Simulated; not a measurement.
Run report: S, single-point calculation

S (8 atoms in the cell), computed with DFT PBEsol, scalar-relativistic, plane waves, PAW, no spin polarisation.

The structure was built on a prototype by a generator; it need not be a known phase. It belongs to a series of runs on one base structure; here: beta-tungsten (A15) type (Pm-3n, No. 223). Figures and captions count atoms from 1; the log counts them from 0 in places.

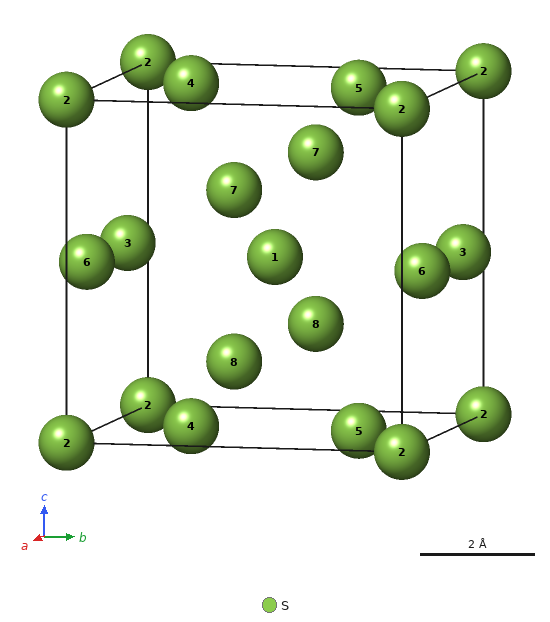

Figure 1. The structure (ball-and-stick view of the cell of the calculation, seen slightly off an axis; atoms are numbered from 1 in the order of the input).

Input:
```yaml
crystal:
  lattice:
    - [6.0785258307, 0.0, 0.0]
    - [0.0, 6.0785258307, 0.0]
    - [0.0, 0.0, 6.0785258307]
  atoms:
    - { symbol: S, position: [0.5, 0.5, 0.5] }
    - { symbol: S, position: [0.0, 0.0, 0.0] }
    - { symbol: S, position: [0.25, 0.0, 0.5] }
    - { symbol: S, position: [0.5, 0.25, 0.0] }
    - { symbol: S, position: [0.5, 0.75, 0.0] }
    - { symbol: S, position: [0.75, 0.0, 0.5] }
    - { symbol: S, position: [0.0, 0.5, 0.75] }
    - { symbol: S, position: [0.0, 0.5, 0.25] }
basis:
  ecutwfc: 420
kpoints:
  mp_grid: { grid: [4, 4, 4] }
hamiltonian:
  xc: pbesol
scf:
  occupations: { method: gaussian, width: 0.1 }
  lower_state_search: "off"
output:
  forces: true
  stress: true
  eigenvalues: true
```

Machine: 1 thread of an Arm (aarch64) CPU, shared host.

What the program printed:
```
Engine: dft, aarch64-unknown-linux-gnu
Pseudopotentials: kind: paw
Pseudopotential: S, paw, valence charge 6, recommended cutoff 420 eV (normal), S.paw
Functional definition: PBEsol
  exchange = pbesol_x
  correlation = pbesol_c
Crystal: 8 atoms, lattice volume = 224.592 Å³
Basis set: ecut = 420 eV, 4385 PW (Γ), exchange–correlation on 90×90×90 points (8 copies of the dense FFT grid, shifted against one another)
Bands: 32, of which v1, the nominal top of the filled ones, is band 24 counted from 1 (23 counted from 0)
Symmetry: 48 space group operations
Space group: Pm-3n (ITA 223), of the structure as read, at distance tolerance 6.1e-5 Å
k-points: 10 of 64
Non-local potential: S, projectors of the file, l = 0: 2, l = 1: 2, l = 2: 2
PAW form: soft (Blöchl's): semilocal exchange-correlation on the pseudo side does not see the compensation charge
PAW frozen core: S, regenerated for the run's functional, and the local potential with it (the file was generated under x = pbe(κ = 0.804, μ = 0.2195149727645171), c = pbe(β = 0.06672455060314922))
PAW one-centre angular grid: S, 110 points (default); XC on 64 Gauss nodes
Initial density: superposition of atomic densities (neutral atoms: chi_scale 0, normalization atom), corrected by the library's trained network
Initial wavefunctions: pseudopotential atomic-orbital guess
Functional: x = pbesol(κ = 0.804, μ = 0.12345679012345678), c = pbesol(β = 0.046)
SCF iter   1: F=—  HF=-7062.618301 eV  |F-HF|=—  |Δ(HF+E_count)|=         —  Δρ=7.54e-3  dr2=3.22e-1  ethr=1.77e-3  ⟨swp⟩=9.3  Hψ=3458  notcnv=0  defer=13
automatic band count: the SCF goes on with 40 bands, as 32 were too few: the levels above may hold too much charge
preconditioner: auto → Kerker (q_TF=auto, 2.110 Å⁻¹)  [metal: Δε(μ)=0.025 eV  Ē_g=9.306 eV  σ=0.100 eV  W_gap=0.14  n_scr=32 (ndim 8)  ℏωp=17.2 eV  f_vac=0.000  D(μ)=22.78/eV (n_scr^D=304)]
SCF iter   2: F=—  HF=-7062.596398 eV  |F-HF|=—  |Δ(HF+E_count)|=   2.19e-2  Δρ=3.74e-3  dr2=8.19e-2  ethr=6.70e-4  ⟨swp⟩=1.0  Hψ=480  notcnv=0  defer=17
SCF iter   3: F=—  HF=-7062.589850 eV  |F-HF|=—  |Δ(HF+E_count)|=   6.55e-3  Δρ=6.40e-4  dr2=1.37e-3  ethr=1.71e-4  ⟨swp⟩=1.0  Hψ=340  notcnv=0  defer=17
SCF iter   4: F=—  HF=-7062.590181 eV  |F-HF|=—  |Δ(HF+E_count)|=   3.31e-4  Δρ=1.06e-4  dr2=2.78e-5  ethr=2.85e-6  ⟨swp⟩=2.4  Hψ=588  notcnv=0  defer=17
SCF iter   5: F=—  HF=-7062.590143 eV  |F-HF|=—  |Δ(HF+E_count)|=   3.78e-5  Δρ=2.22e-5  dr2=1.46e-6  ethr=5.79e-8  ⟨swp⟩=2.3  Hψ=566  notcnv=0  defer=17
SCF iter   6: F=—  HF=-7062.590145 eV  |F-HF|=—  |Δ(HF+E_count)|=   1.29e-6  Δρ=6.32e-6  dr2=1.46e-7  ethr=2.08e-10  ⟨swp⟩=11.2  Hψ=2054  notcnv=0
SCF iter   7: F=-7062.590145 eV  HF=-7062.590145 eV  |F-HF|=2.03e-9  |Δ(HF+E_count)|=   1.37e-8  Δρ=1.11e-6  dr2=4.64e-9  ethr=2.08e-10  ⟨swp⟩=4.1  Hψ=1155  notcnv=0
SCF 1 converged in 7 iterations: F = -7062.590145 eV  dr2 = 4.64e-9
  greatest PAW one-centre occupation: 0.884 electrons in one spin orbital (limit 2), on the S atom at site 1 (counted from 0), in its partial waves of l = 0
SCF converged after 7 iterations
Free energy (F): -7062.590145 eV
Harris-Foulkes:  -7062.590145 eV  (|F-HF|=2.03e-9)
Internal energy: -7062.470214 eV  (E = F + TS)
E sigma→0 (E₀):  -7062.530180 eV
Entropy (-TS):   -0.119930 eV (-14.991 meV/atom)
Fermi energy:    1.706978 eV
--- Per-component energies (eV) ---
  E_band       = -145.910014
  E_kinetic    = 787.590797
  E_local      = -951.353581  (includes V_loc(G=0)·N_el)
  E_nonlocal   = 233.100172
  E_hartree    = 237.051348
  E_xc         = -732.808225
  E_vxc        = -651.279077  (∫ρ·V_xc dr)
  E_paw        = -4670.477489  (= ΣΔE_a)
  E_vpaw       = -38.071356  (= ΣTr[D̂ρ^β])
  E_aug_tail   = 0.000012  (compensation charges beyond the density's cutoff)
  E_ewald      = -1966.068842
  E_core_change = 0.495594  (= ΣΔE_core)
  E_smearing   = -0.119930  (= −TS)
  E_closure    = -0.000000  (closes the sum)
  Σ components = -7062.590145   (vs F -7062.590145, Δ=0.00e0)
--- Forces (eV/Å), atoms counted from 1 ---
  atom   1  S      0.00000000    -0.00000000     0.00000000
  atom   2  S     -0.00000000     0.00000000     0.00000000
  atom   3  S     -0.00000000     0.00000000     0.00000000
  atom   4  S      0.00000000     0.00000000     0.00000000
  atom   5  S     -0.00000000     0.00000000     0.00000000
  atom   6  S     -0.00000000    -0.00000000     0.00000000
  atom   7  S      0.00000000     0.00000000     0.00000000
  atom   8  S      0.00000000    -0.00000000     0.00000000
  max |Σ_I F_I| component: 1.91e-17 eV/Å
--- Stress (GPa, compression-positive) ---
      -13.977989       0.000000       0.000000
        0.000000     -13.977989       0.000000
        0.000000       0.000000     -13.977989
  P = ⅓ Tr σ = -13.9780 GPa (-139.780 kbar)
--- Band table (eV; the first three rows and the last of 10) ---
  k-point 0: bands = ["-10.9066", "-9.7504", "-9.7504", "-9.6880", "-9.0884", "-8.8775", "-8.8775", "-8.8775", "-1.4209", "-1.4209", "-1.3944", "-1.3944", "-1.3944", "-0.6307", "-0.2082", "-0.2082", "-0.2082", "0.8331", "0.8331", "0.8331", "1.6436", "1.6436", "1.6436", "1.8461", "1.8461", "1.8461", "2.3314", "2.3314", "2.3314", "3.4567", "3.4567", "3.4567", "9.3713", "10.0681", "10.0681", "10.0681", "10.3445", "10.3445", "10.3472", "11.2060"]
  k-point 1: bands = ["-10.7705", "-9.9548", "-9.6592", "-9.6465", "-9.1563", "-8.9840", "-8.8738", "-8.8738", "-1.5209", "-1.3754", "-1.3754", "-1.2732", "-0.9848", "-0.4709", "-0.4709", "-0.4075", "0.3121", "0.9372", "1.0318", "1.0318", "1.4495", "1.4495", "1.5074", "1.5700", "1.7988", "2.2127", "2.2127", "2.3552", "2.3552", "2.5863", "3.4307", "3.4307", "9.3679", "9.9048", "10.3373", "10.3373", "10.5306", "10.5306", "10.5358", "10.6633"]
  k-point 2: bands = ["-10.4031", "-10.4031", "-9.5408", "-9.5408", "-9.1956", "-9.1956", "-8.8702", "-8.8702", "-1.4493", "-1.4493", "-1.3687", "-1.3687", "-0.6147", "-0.6147", "0.1137", "0.1137", "0.8423", "0.8423", "0.8709", "0.8709", "1.2066", "1.2066", "1.3116", "1.3116", "1.7666", "1.7666", "2.3158", "2.3158", "2.4246", "2.4246", "3.4034", "3.4034", "9.6111", "9.6111", "9.8916", "9.8916", "10.7748", "10.7748", "10.7953", "10.7953"]
  k-point 9: bands = ["-9.7214", "-9.7214", "-9.5197", "-9.5197", "-9.5197", "-9.5197", "-9.5197", "-9.5197", "-0.4463", "-0.4463", "-0.4463", "-0.4463", "-0.4463", "-0.4463", "-0.0813", "-0.0813", "1.2796", "1.2796", "1.2796", "1.2796", "1.2796", "1.2796", "1.4108", "1.4108", "1.4108", "1.4108", "1.6282", "1.6282", "1.6282", "1.6282", "1.6282", "1.6282", "10.2995", "10.2995", "10.2995", "10.2995", "10.2995", "10.2995", "11.1795", "11.1795"]
```

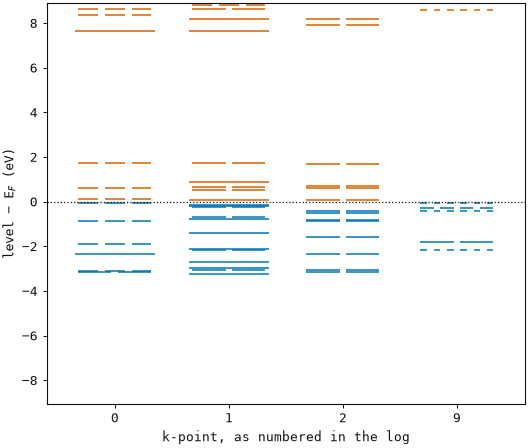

Figure 2. Kohn–Sham levels near the Fermi level (dotted) at the few k-points that the log prints; levels within 0.02 eV of each other stand side by side. The system is metallic on the full mesh.

Key numbers:

- outcome: converged
- space group (tolerance 0.01 Å): Pm-3n (223)
- electrons treated: 48
- free energy: −7062.5901 eV
- Fermi energy: 1.707 eV
- gap on the k-point mesh: none (metallic)
- pressure: −13.98 GPa
- largest force (length of the vector): under 0.001 eV/Å
- wall time: 5.8 s
- peak memory: 0.41 GiB

Remarks:

The cell is under a tension of 14.0 GPa at this level, so it is not at its equilibrium volume.
